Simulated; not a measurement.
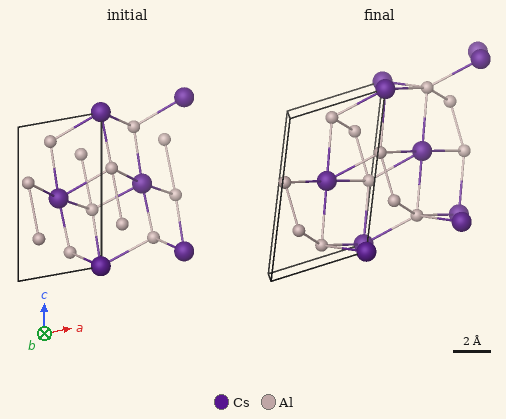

The structure of crystalline CsAl$_{3}$ (built on the BiF3 (D0_3)_225 type) (coarse preliminary run) before (left) and after (right) a relaxation, at one scale.

A ball-and-stick model of the cell of the calculation, reduced to other axes, repeated 2 × 1 × 1 with one cell outlined, seen along the b axis. Lengths and directions refer to the drawn axes.

The calculation used DFT r2SCAN, scalar-relativistic, plane waves, PAW. Settings: plane-wave cutoff 500 eV; k-point mesh 6 × 6 × 6; occupations gaussian; smearing width 0.1 eV; no spin polarisation; cell and atoms relaxed; force threshold 0.015 eV/Å; at most 120 steps.

### What changed between the two?

The run was cut off at its time limit before the relaxation converged, so the last structure is only a point on the way. The largest move relative to the cell is that of an Al atom, 0.74 Å along [−3 0 −1]. By element the largest moves are Al 0.74 Å, Cs 0.14 Å. Cell: a 5.271 → 5.995 Å (+13.7 %), b 5.274 → 5.325 Å (+1.0 %), c 8.826 → 9.546 Å (+8.1 %), α 73.4° → 66.2°, β 73.6° → 60.8°, γ 61.9° → 66.4°. Volume +15.3 %. Some distances before and after: Al–Al 3.667 → 2.916 Å, Al–Al 3.553 → 2.941 Å, Al–Al 3.236 → 2.643 Å, Al–Cs 3.025 → 3.580 Å. New bonds form: Al–Al (3.17 → 2.63 Å), Al–Al (3.18 → 2.64 Å), Al–Al (3.24 → 2.64 Å). Among the angles between lasting bonds that change: Cs–Al–Cs 111.5° → 78.9°, Cs–Al–Cs 110.5° → 79.8°, Cs–Al–Cs 109.3° → 79.0°. The space group stays P1 (No. 1). The energy falls by 1.391 eV per cell of the calculation in 6 geometry steps. Largest force component: 0.62 eV/Å at the start, 0.3 eV/Å at the end. The pressure goes from 1.12 to 1.15 GPa.

Cost: the r2SCAN cell relaxation behind this (8 atoms in its input) was stopped at its time limit after 15 min of wall time on one thread of Arm Neoverse V2, with a peak memory of 1.3 GiB. Command: `dft run input.yaml --threads 1 --pin off --max-ram 2560MiB --backend cpu --events-out ev --progress --plain --runs-dir out`. The host was shared with other jobs. The program was a development build.
